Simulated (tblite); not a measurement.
## Geometry relaxation, with input and output: C$_{2}$H$_{6}$F$_{2}$O$_{2}$Si$_{2}$

The run: geometry relaxation of C$_{2}$H$_{6}$F$_{2}$O$_{2}$Si$_{2}$, SMILES C=C(O[SiH3])O[SiH](F)F. Method and program: GFN2-xTB geometry optimisation, gas phase (tblite 0.8.0).

It belongs to a series of runs on one base structure; here: C replaced by Si.

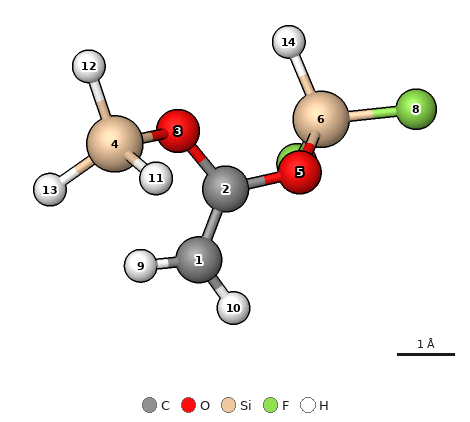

Figure 1. The structure as given in the input (ball-and-stick view, seen at a tilt; atoms are numbered from 1 in the order of the input).

The input:
```
{"job": {"kind": "relax", "xc": "GFN2-xTB", "basis": "xTB"}, "charge": 0, "multiplicity": 1}
C      0.483000     1.422800     1.033100
C     -0.056100     0.257100     0.667200
O      0.695400    -0.574100    -0.163200
Si     2.409100    -0.684700    -0.027100
O     -1.302600    -0.165000     1.128100
Si    -2.668800    -0.393200     0.088800
F     -3.226700     1.054400    -0.578900
F     -3.922500    -0.987600     1.046500
H      1.463000     1.635500     0.623900
H     -0.048600     2.116100     1.693100
H      2.738100    -0.898700     1.387000
H      2.792700    -1.879600    -0.828700
H      3.045300     0.516900    -0.585400
H     -2.401900    -1.420400    -0.946600
```

The first line tells a small driver script what to run in tblite; the rest is the geometry in Å.

Launch command:
```bash
OMP_NUM_THREADS=1 python <driver script> task.json out
```

Output:
```
step      E/eV     max force
  0    -777.95586    2.544
  1    -778.27522    1.935
  2    -778.55483    2.329
  3    -778.64653    0.605
  4    -778.67858    0.491
  5    -778.72755    0.889
  6    -778.76278    0.626
  7    -778.80360    0.366
  8    -778.82910    0.410
  9    -778.85686    0.457
 10    -778.87636    0.412
 11    -778.88874    0.267
 12    -778.89654    0.201
 13    -778.90449    0.293
 14    -778.91515    0.308
 15    -778.92406    0.210
 16    -778.92853    0.146
 17    -778.93087    0.121
 18    -778.93342    0.140
 19    -778.93655    0.144
 20    -778.93982    0.156
 21    -778.94308    0.161
 22    -778.94651    0.153
 23    -778.94996    0.184
 24    -778.95280    0.138
 25    -778.95484    0.102
 26    -778.95664    0.110
 27    -778.95855    0.105
 28    -778.96017    0.098
 29    -778.96122    0.076
 30    -778.96191    0.079
 31    -778.96251    0.085
 32    -778.96308    0.062
 33    -778.96349    0.060
 34    -778.96378    0.050
 35    -778.96410    0.054
 36    -778.96457    0.073
 37    -778.96513    0.067
 38    -778.96573    0.066
 39    -778.96643    0.071
 40    -778.96750    0.111
 41    -778.96943    0.172
 42    -778.97251    0.205
 43    -778.97590    0.184
 44    -778.97899    0.178
 45    -778.98179    0.178
 46    -778.98458    0.184
 47    -778.98750    0.204
 48    -778.99120    0.274
 49    -778.99529    0.267
 50    -779.00047    0.174
 51    -779.00264    0.147
 52    -779.00549    0.099
 53    -779.00636    0.103
 54    -779.00720    0.129
 55    -779.00815    0.099
 56    -779.01004    0.068
 57    -779.01093    0.057
 58    -779.01162    0.046
 59    -779.01187    0.042
 60    -779.01210    0.036
 61    -779.01248    0.047
 62    -779.01316    0.069
 63    -779.01404    0.073
 64    -779.01480    0.058
 65    -779.01529    0.057
 66    -779.01575    0.060
 67    -779.01646    0.090
 68    -779.01765    0.092
 69    -779.01873    0.077
 70    -779.01944    0.064
 71    -779.02017    0.092
 72    -779.02132    0.139
 73    -779.02290    0.149
 74    -779.02422    0.094
 75    -779.02479    0.051
 76    -779.02490    0.054
 77    -779.02520    0.042
 78    -779.02541    0.035
 79    -779.02570    0.032
 80    -779.02582    0.023
 81    -779.02588    0.016
 82    -779.02591    0.017
 83    -779.02593    0.012
 84    -779.02595    0.013
 85    -779.02597    0.013
 86    -779.02599    0.013
 87    -779.02602    0.015
 88    -779.02604    0.015
 89    -779.02606    0.015
 90    -779.02608    0.015
 91    -779.02612    0.020
 92    -779.02618    0.027
 93    -779.02626    0.030
 94    -779.02634    0.022
 95    -779.02641    0.025
 96    -779.02649    0.025
 97    -779.02663    0.039
 98    -779.02690    0.063
 99    -779.02730    0.073
100    -779.02772    0.053
101    -779.02802    0.026
102    -779.02812    0.024
103    -779.02817    0.022
104    -779.02823    0.022
105    -779.02837    0.023
106    -779.02852    0.024
107    -779.02864    0.028
108    -779.02871    0.018
109    -779.02875    0.019
110    -779.02879    0.015
111    -779.02884    0.020
112    -779.02888    0.022
113    -779.02896    0.027
114    -779.02907    0.027
115    -779.02926    0.034
116    -779.02954    0.042
117    -779.02994    0.060
118    -779.03041    0.074
119    -779.03012    0.130
120    -779.03110    0.058
121    -779.03148    0.047
122    -779.03205    0.149
123    -779.03281    0.066
124    -779.03357    0.063
125    -779.03333    0.167
126    -779.03534    0.058
127    -779.03590    0.051
128    -779.03508    0.177
129    -779.03680    0.086
130    -779.03709    0.057
131    -779.03771    0.045
132    -779.03843    0.094
133    -779.03892    0.064
134    -779.03941    0.052
135    -779.03970    0.040
136    -779.04013    0.048
137    -779.04071    0.069
138    -779.04134    0.060
139    -779.04184    0.050
140    -779.04220    0.045
141    -779.04258    0.059
142    -779.04291    0.055
143    -779.04322    0.046
144    -779.04358    0.086
145    -779.04401    0.089
146    -779.04453    0.087
147    -779.04526    0.047
148    -779.04565    0.117
149    -779.04656    0.085
150    -779.04709    0.078
151    -779.04767    0.069
152    -779.04814    0.029
153    -779.04841    0.055
154    -779.04863    0.103
155    -779.04899    0.054
156    -779.04919    0.034
157    -779.04946    0.034
158    -779.04974    0.052
159    -779.05004    0.060
160    -779.05032    0.056
161    -779.05026    0.118
162    -779.05094    0.080
163    -779.05126    0.060
164    -779.05094    0.196
165    -779.05238    0.091
166    -779.05287    0.071
167    -779.04375    0.472
168    -779.05379    0.083
169    -779.05440    0.082
170    -779.04840    0.370
171    -779.05583    0.079
172    -779.05662    0.070
173    -779.05504    0.219
174    -779.05816    0.055
175    -779.05885    0.050
176    -779.05895    0.200
177    -779.06073    0.051
178    -779.06148    0.048
179    -779.06292    0.163
180    -779.06443    0.060
181    -779.06520    0.069
182    -779.06553    0.116
183    -779.06664    0.045
184    -779.06696    0.047
185    -779.06729    0.042
186    -779.06750    0.027
187    -779.06768    0.026
188    -779.06784    0.028
189    -779.06794    0.027
190    -779.06804    0.023
191    -779.06809    0.014
192    -779.06811    0.012
193    -779.06813    0.009
```

Trajectory as extended XYZ (Å, eV, eV/Å), 8 of the 194 frames kept, from step=0 to step=193:
```
14
Properties=species:S:1:pos:R:3:forces:R:3 step=0 energy=-777.95586
C     0.4830    1.4228    1.0331   -0.7010  -0.2150   0.2090
C    -0.0561    0.2571    0.6672    0.5880   0.0070  -0.0720
O     0.6954   -0.5741   -0.1632    0.0630   0.2270   1.0840
Si    2.4091   -0.6847   -0.0271   -1.0680  -0.5510  -0.3360
O    -1.3026   -0.1650    1.1281   -0.7310   0.0010  -2.4370
Si   -2.6688   -0.3932    0.0888   -0.0750   0.1880   1.0670
F    -3.2267    1.0544   -0.5789    0.8240  -1.9870   1.0720
F    -3.9225   -0.9876    1.0465    1.9210   1.0900  -1.2310
H     1.4630    1.6355    0.6239   -0.4330   0.3280   0.4340
H    -0.0486    2.1161    1.6931    0.4350  -0.3990  -0.5170
H     2.7381   -0.8987    1.3870   -0.0680   0.1380  -0.1370
H     2.7927   -1.8796   -0.8287   -0.4310   0.4830   0.2360
H     3.0453    0.5169   -0.5854   -0.0830  -0.1060   0.0400
H    -2.4019   -1.4204   -0.9466   -0.2420   0.7950   0.5870
14
Properties=species:S:1:pos:R:3:forces:R:3 step=28 energy=-778.96017
C     0.4023    1.5171    1.1224    0.0490   0.0220   0.0000
C     0.0068    0.3358    0.6771   -0.0510  -0.0160   0.0030
O     0.7518   -0.5637    0.0197    0.0110   0.0630   0.0590
Si    2.3764   -0.7758   -0.0512   -0.0260   0.0850   0.0410
O    -1.2631   -0.0865    0.8843    0.0530  -0.0430  -0.0430
Si   -2.5525   -0.4565    0.0119    0.0270   0.0020  -0.0250
F    -3.1699    0.8869   -0.5863   -0.0370   0.0110  -0.0280
F    -3.5776   -0.9013    1.1373   -0.0190  -0.0240  -0.0210
H     1.4145    1.8451    0.9931    0.0020   0.0060   0.0110
H    -0.2938    2.1691    1.6157    0.0460  -0.0530  -0.0200
H     2.9064   -0.9481    1.3017   -0.0070   0.0080  -0.0170
H     2.4220   -1.9807   -0.8589   -0.0330  -0.0150  -0.0340
H     3.0281    0.3790   -0.6802   -0.0560  -0.0640   0.0070
H    -2.4520   -1.4211   -1.0489    0.0400   0.0170   0.0680
14
Properties=species:S:1:pos:R:3:forces:R:3 step=55 energy=-779.00815
C     0.5043    1.5979    1.3087    0.0180  -0.0080  -0.0080
C    -0.0417    0.4931    0.8251   -0.0060  -0.0080   0.0140
O     0.6002   -0.5103    0.2118   -0.0110   0.0330   0.0130
Si    2.1730   -0.8076   -0.1229   -0.0230   0.0940   0.0180
O    -1.3725    0.2690    0.9144    0.0240   0.0470  -0.0840
Si   -2.4021   -0.4992   -0.0529    0.0170  -0.0180   0.0040
F    -3.1973    0.5975   -0.8940    0.0110   0.0150   0.0060
F    -3.4893   -1.0625    0.9570   -0.0070  -0.0060   0.0090
H     1.5634    1.7567    1.2578   -0.0050  -0.0110  -0.0070
H    -0.1062    2.3579    1.7565   -0.0020  -0.0640   0.0130
H     2.9443   -0.9275    1.1127   -0.0140  -0.0350   0.0220
H     2.0026   -2.0439   -0.8651    0.0120  -0.0360   0.0060
H     2.7310    0.2831   -0.9208    0.0020   0.0140  -0.0370
H    -1.9105   -1.5047   -0.9504   -0.0140  -0.0180   0.0310
14
Properties=species:S:1:pos:R:3:forces:R:3 step=83 energy=-779.02593
C     0.5447    1.5552    1.3977   -0.0030  -0.0030  -0.0100
C    -0.0431    0.5579    0.7548    0.0010   0.0100   0.0020
O     0.5727   -0.4433    0.1124    0.0000   0.0000   0.0040
Si    2.1530   -0.7683   -0.1580    0.0000  -0.0040  -0.0010
O    -1.3867    0.4642    0.6976   -0.0050  -0.0030  -0.0030
Si   -2.4042   -0.5090   -0.0769    0.0050   0.0100  -0.0020
F    -3.2743    0.4376   -1.0170    0.0090  -0.0070   0.0040
F    -3.4361   -0.9753    1.0400    0.0000   0.0000   0.0000
H     1.6127    1.6294    1.4459   -0.0050  -0.0040  -0.0020
H    -0.0474    2.3062    1.8813   -0.0020  -0.0010   0.0030
H     2.8782   -0.8617    1.1088    0.0000  -0.0030  -0.0020
H     1.9999   -2.0456   -0.8349   -0.0010   0.0020  -0.0090
H     2.7371    0.2811   -0.9926    0.0030   0.0020   0.0090
H    -1.9074   -1.6291   -0.8211   -0.0010   0.0000   0.0090
14
Properties=species:S:1:pos:R:3:forces:R:3 step=110 energy=-779.02879
C     0.5477    1.5640    1.3790   -0.0050  -0.0080  -0.0050
C    -0.0434    0.5711    0.7324   -0.0030   0.0100  -0.0010
O     0.5699   -0.4209    0.0730   -0.0030   0.0090  -0.0110
Si    2.1527   -0.7589   -0.1677   -0.0030  -0.0020  -0.0030
O    -1.3873    0.4750    0.6865   -0.0050  -0.0080   0.0050
Si   -2.4069   -0.5296   -0.0443    0.0130  -0.0040   0.0050
F    -3.2281    0.3433   -1.0930    0.0110   0.0070   0.0000
F    -3.4792   -0.8714    1.0791   -0.0060   0.0060   0.0010
H     1.6159    1.6381    1.4206    0.0010  -0.0010  -0.0010
H    -0.0413    2.3119    1.8711   -0.0040  -0.0040   0.0060
H     2.8015   -1.0322    1.1140    0.0050   0.0030   0.0010
H     2.0036   -1.9328   -1.0126   -0.0070   0.0030   0.0060
H     2.8118    0.3652   -0.8319    0.0030  -0.0050  -0.0020
H    -1.9174   -1.7234   -0.6683    0.0040  -0.0080   0.0000
14
Properties=species:S:1:pos:R:3:forces:R:3 step=138 energy=-779.04134
C     0.5420    1.5910    1.4323    0.0230   0.0060  -0.0040
C    -0.0617    0.6335    0.7467    0.0090   0.0150  -0.0120
O     0.5294   -0.2266   -0.0962   -0.0380  -0.0280   0.0160
Si    2.0773   -0.7288   -0.2658   -0.0180   0.0000   0.0350
O    -1.3927    0.4304    0.8487    0.0500  -0.0310  -0.0130
Si   -2.3315   -0.5947    0.0342   -0.0340   0.0020  -0.0400
F    -2.8286    0.0975   -1.3146    0.0220  -0.0290   0.0410
F    -3.6260   -0.6425    0.9534    0.0170   0.0210  -0.0220
H     1.5994    1.7469    1.3457   -0.0200  -0.0050   0.0100
H    -0.0260    2.2353    2.0733    0.0020  -0.0040   0.0030
H     2.5748   -1.1908    1.0313    0.0080   0.0060  -0.0250
H     1.8639   -1.7941   -1.2326    0.0000   0.0160   0.0050
H     2.9217    0.3556   -0.7638   -0.0030   0.0150  -0.0080
H    -1.8427   -1.9130   -0.2546   -0.0170   0.0150   0.0130
14
Properties=species:S:1:pos:R:3:forces:R:3 step=165 energy=-779.05238
C     0.5536    1.5646    1.5084    0.0160  -0.0160  -0.0240
C    -0.0795    0.6604    0.7777   -0.0020   0.0180   0.0180
O     0.4737   -0.1940   -0.0950    0.0230   0.0050   0.0140
Si    2.0118   -0.6713   -0.3773    0.0010   0.0010   0.0130
O    -1.4190    0.5070    0.8537   -0.0090  -0.0080  -0.0120
Si   -2.2872   -0.6339    0.1100    0.0540   0.0420   0.0070
F    -2.3435   -0.4078   -1.4640    0.0090   0.0160  -0.0420
F    -3.7502   -0.2836    0.6064   -0.0800   0.0280   0.0340
H     1.6167    1.6850    1.4432   -0.0050  -0.0130  -0.0110
H     0.0034    2.2044    2.1690   -0.0120  -0.0090  -0.0010
H     2.5227   -1.3292    0.8256    0.0160  -0.0070   0.0050
H     1.7668   -1.5667   -1.4947   -0.0010  -0.0100   0.0070
H     2.8730    0.4617   -0.7126   -0.0200   0.0230  -0.0130
H    -1.9430   -1.9971    0.3874    0.0100  -0.0710   0.0030
14
Properties=species:S:1:pos:R:3:forces:R:3 step=193 energy=-779.06813
C     0.5602    1.4909    1.5596    0.0020   0.0020   0.0000
C    -0.0755    0.5571    0.8703    0.0000  -0.0040   0.0070
O     0.4870   -0.3894    0.1049   -0.0060   0.0050  -0.0040
Si    2.0311   -0.6482   -0.3701    0.0020  -0.0030   0.0030
O    -1.4226    0.4671    0.8809    0.0050   0.0020  -0.0010
Si   -2.3166   -0.5899    0.0509   -0.0010   0.0000   0.0030
F    -2.2469   -0.2952   -1.5136   -0.0010  -0.0020  -0.0030
F    -3.7817   -0.1502    0.4730   -0.0010   0.0020   0.0000
H     1.6298    1.5573    1.5435   -0.0020   0.0000  -0.0020
H     0.0068    2.1992    2.1435   -0.0020  -0.0050  -0.0030
H     2.8654   -0.9175    0.8020    0.0040  -0.0010   0.0010
H     1.8128   -1.8145   -1.2088    0.0000  -0.0030  -0.0010
H     2.5413    0.5209   -1.0836    0.0000   0.0050   0.0000
H    -2.0916   -1.9881    0.2852    0.0010   0.0010   0.0000
```

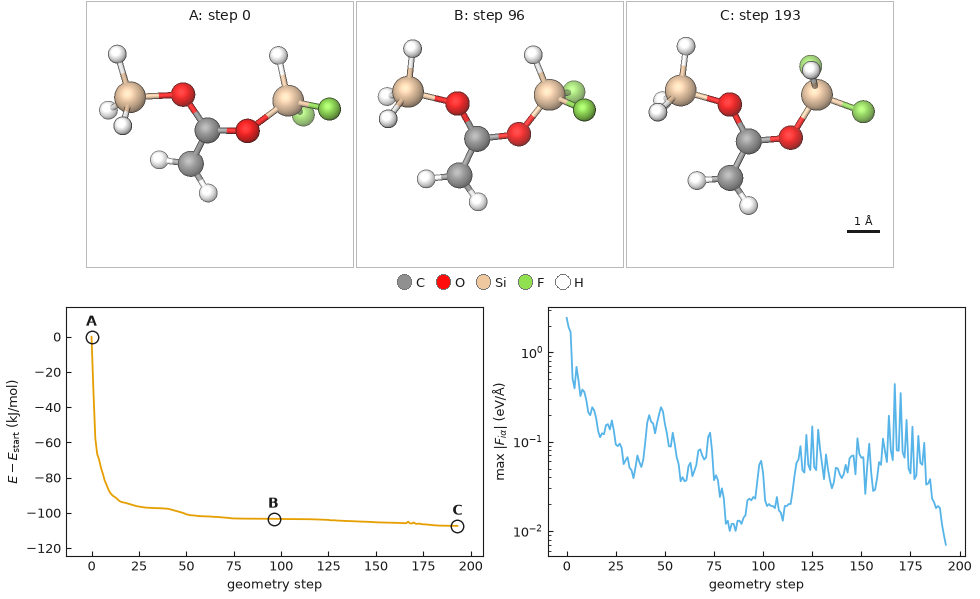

Figure 2. Frames of the relaxation (ball-and-stick view, seen at a tilt) above the curves, on which the letters mark them (steps are counted from 0).

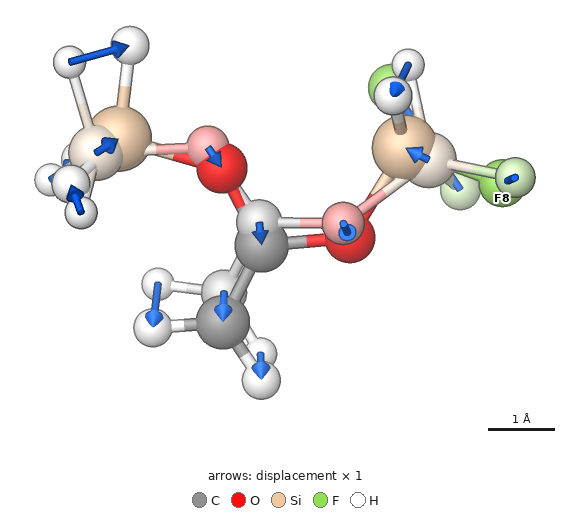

Figure 3. Start (faint) and end (solid) with the displacements as blue arrows, at true length (ball-and-stick view, seen at a tilt). The two geometries are laid on each other by the best rigid fit. The largest move after the best rigid fit is that of F7, 1.91 Å. By element the largest moves are F 1.91 Å, H 1.31 Å, O 0.68 Å, C 0.59 Å, Si 0.50 Å. Among the contacts that change: O5–Si6 1.732 → 1.614 Å, Si6–F7 1.689 → 1.594 Å, O3–Si4 1.723 → 1.636 Å, C2–O3 1.395 → 1.341 Å. Among the angles that change: C2–O3–Si4 121.8° → 132.3°, C1–C2–O3 117.8° → 126.4°, O3–C2–O5 119.9° → 112.1°. After 193 geometry steps the energy has fallen by 107.3 kJ/mol. Largest force component: 2.4 eV/Å at the start, 0.007 eV/Å at the end. (Atoms are counted from 1 in the order of the input.)

Summary:

| quantity | value |
| --- | --- |
| outcome | converged |
| total energy | −779.0681 eV |
| hardware | 1 CPU thread, shared host |
| wall time | 2.4 s |
| peak memory | 0.18 GiB |

Hardware: one thread of Arm Neoverse N1. The machine was shared with other jobs.
